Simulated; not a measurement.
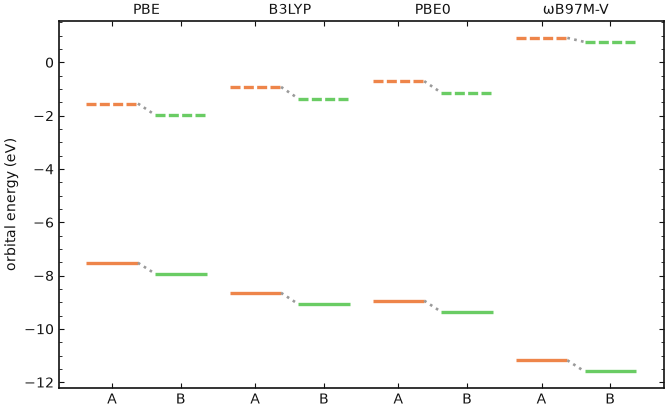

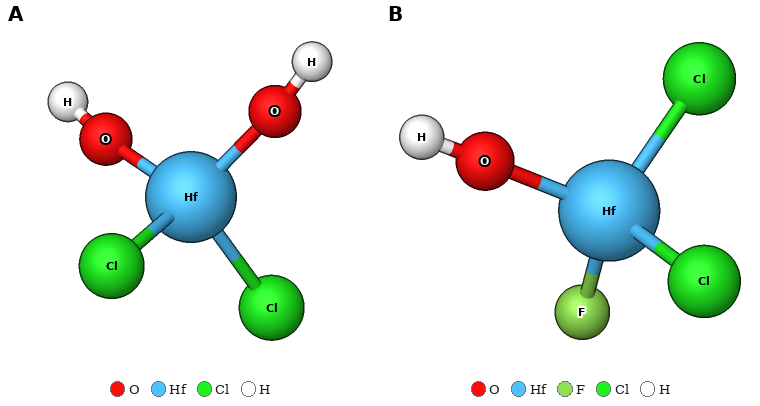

One change: A, HfH₂O₂Cl₂ (SMILES [OH][Hf]([OH])([Cl])[Cl]), becomes B, HfHOCl₂F (SMILES [OH][Hf]([F])([Cl])[Cl]). OH on Hf is replaced by F. HOMO (solid) and LUMO (dashed) computed in def2-TZVPP at PBE0-D4/def2-TZVP geometries, both minima by their frequencies, gas phase. Empty levels above zero depend strongly on the basis.

> What does the change do to HOMO and LUMO?

PBE: the HOMO falls by 0.41 eV, the LUMO falls by 0.43 eV, and the separation goes from 5.97 to 5.96 eV. B3LYP: the HOMO falls by 0.42 eV, the LUMO falls by 0.43 eV, and the separation goes from 7.73 to 7.71 eV. PBE0: the HOMO falls by 0.42 eV, the LUMO falls by 0.44 eV, and the separation goes from 8.24 to 8.22 eV. ωB97M-V: the HOMO falls by 0.42 eV, the LUMO falls by 0.15 eV, and the separation goes from 12.10 to 12.36 eV.

> Do the functionals agree on the effect?

They agree on the direction for both levels; the HOMO shift lies between −0.42 and −0.41 eV and the LUMO shift between −0.44 and −0.15 eV, while the separations themselves differ by up to 6.4 eV between functionals.

Caveats: core potentials past krypton; spin-orbit coupling is left out, and with Hf it can shift these values.
